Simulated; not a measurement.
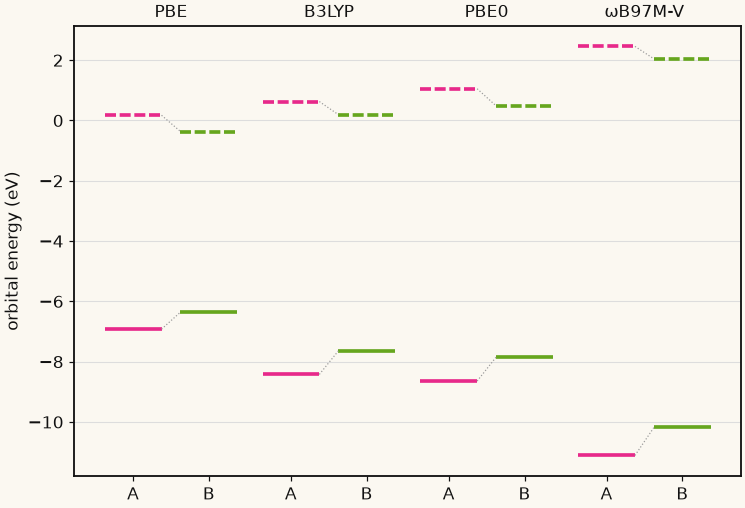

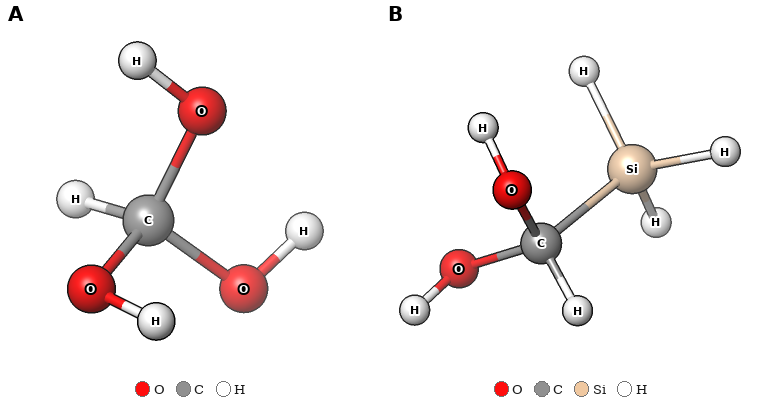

One change: A, CH₄O₃ (SMILES OC(O)O), becomes B, CH₆O₂Si (SMILES OC(O)[SiH3]). OH on C is replaced by SiH₃. HOMO (solid) and LUMO (dashed) computed in def2-TZVPP at PBE0-D4/def2-TZVP geometries, both minima by their frequencies, gas phase. Empty levels above zero depend strongly on the basis.

What does the change do to HOMO and LUMO?

Answer. PBE: the HOMO rises by 0.56 eV, the LUMO falls by 0.54 eV, and the separation goes from 7.09 to 5.99 eV. B3LYP: the HOMO rises by 0.78 eV, the LUMO falls by 0.43 eV, and the separation goes from 9.05 to 7.84 eV. PBE0: the HOMO rises by 0.79 eV, the LUMO falls by 0.57 eV, and the separation goes from 9.70 to 8.33 eV. ωB97M-V: the HOMO rises by 0.93 eV, the LUMO falls by 0.41 eV, and the separation goes from 13.57 to 12.22 eV.

Do the functionals agree on the effect?

Answer. They agree on the direction for both levels; the HOMO shift lies between 0.56 and 0.93 eV and the LUMO shift between −0.57 and −0.41 eV, while the separations themselves differ by up to 6.5 eV between functionals.
